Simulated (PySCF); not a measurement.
**C₇H₃F₂N (SMILES N#Cc1cccc(F)c1F): density, localisation and related maps**

Input file:

```
{"job": {"kind": "nmr", "xc": "PBE0", "basis": "pcSseg-1", "pop": false}, "charge": 0, "multiplicity": 1}
N      3.332000     0.287500     0.349900
C      2.207800     0.213500     0.437000
C      0.813400     0.041500     0.241400
C      0.319300    -1.274900     0.376600
C     -1.060000    -1.450100    -0.073000
C     -1.949800    -0.370200    -0.085800
C     -1.403300     0.874600    -0.073000
F     -2.204800     1.984900    -0.293500
C     -0.033900     1.111900     0.083500
F      0.388300     2.384200     0.129300
H      0.920700    -2.118900     0.404300
H     -1.464000    -2.447000    -0.247900
H     -3.008100    -0.445600    -0.323300
```

Run with:

```sh
OMP_NUM_THREADS=1 python probes_run.py task.json out
```

Geometry: GFN2-xTB, MD frame at 250 fs, 400 K.

These are results of PySCF, PBE0/pcSseg-1, SCF density, gas phase, non-relativistic, not measurements.

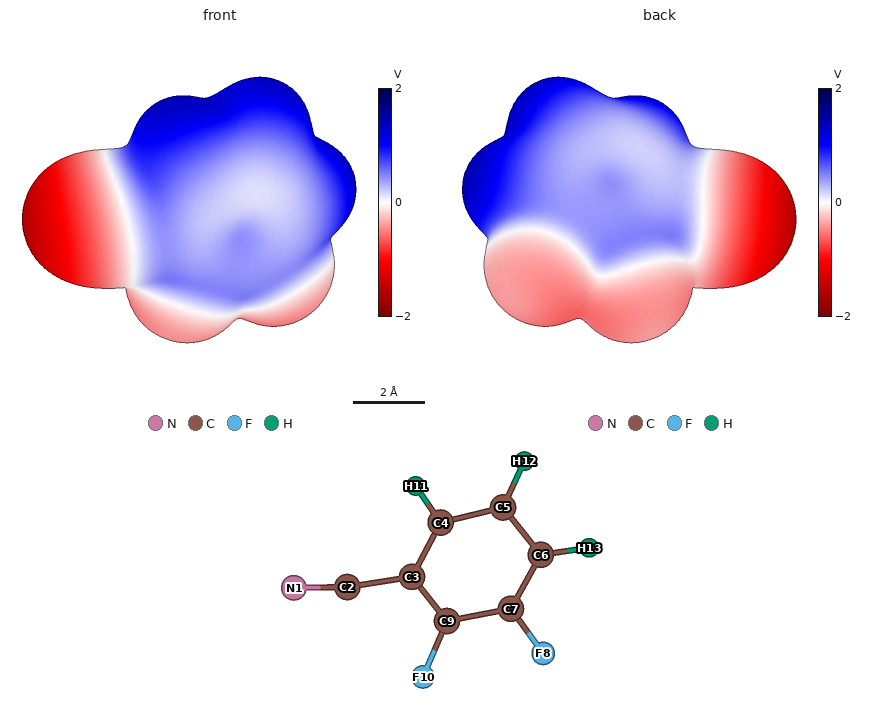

Figure 1. The molecular electrostatic potential painted on the density surface at 0.001 e/bohr³, seen from the front and from behind; the colour scale runs from red (negative) to blue (positive). The bare structure is drawn below in the same view.

Q: Where is the surface potential most negative and most positive?

A: The most negative region (about −1.5 V, or −35 kcal/mol for a unit charge) lies over N1, the most positive (about +1.4 V, or +32 kcal/mol for a unit charge) over H11, H12 and H13. N1 is a likely acceptor of a hydrogen bond.

Q: How polar is the molecule by this calculation?

A: Its dipole moment is 4.85 D.

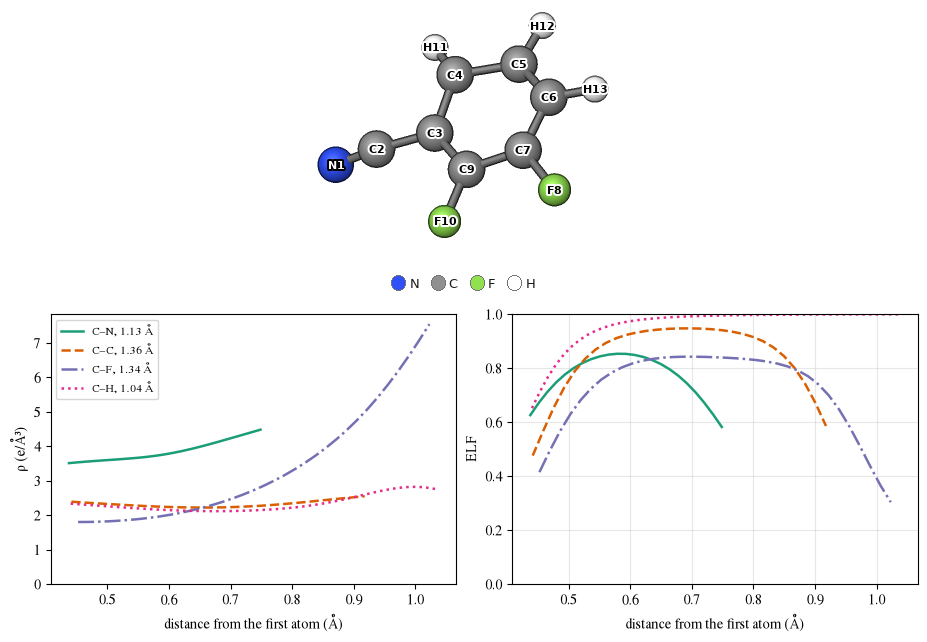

Figure 2. Total electron density and ELF along straight lines between neighbouring atoms. The curves leave out the atomic cores. The structure is drawn too.

Q: Compare the contacts.

A: C–N (1.13 Å): ρ at the midpoint is about 3.7 e/Å³; the ELF peaks at about 0.85 between the atoms (a short, multiple covalent bond).
C–C (1.36 Å): ρ is about 2.2 e/Å³ halfway; the ELF peaks at about 0.95 between the atoms (localised, covalent bonding).
C–F (1.34 Å): ρ at the midpoint is about 2.3 e/Å³; the ELF peaks at about 0.85 between the atoms; a shared but strongly polarised pair.
C–H (1.04 Å): the density is about 2.2 e/Å³ at the midpoint; the ELF climbs to about 1 towards the hydrogen, as it does in any bond to H (an ordinary covalent bond to hydrogen).

Timing: the PBE0/pcSseg-1 NMR shielding run behind this (13 atoms in its input) took 38 s (wall time) on one thread of Arm Neoverse V1, with a peak memory of 0.82 GiB. The host was shared with other jobs, which can slow a run.
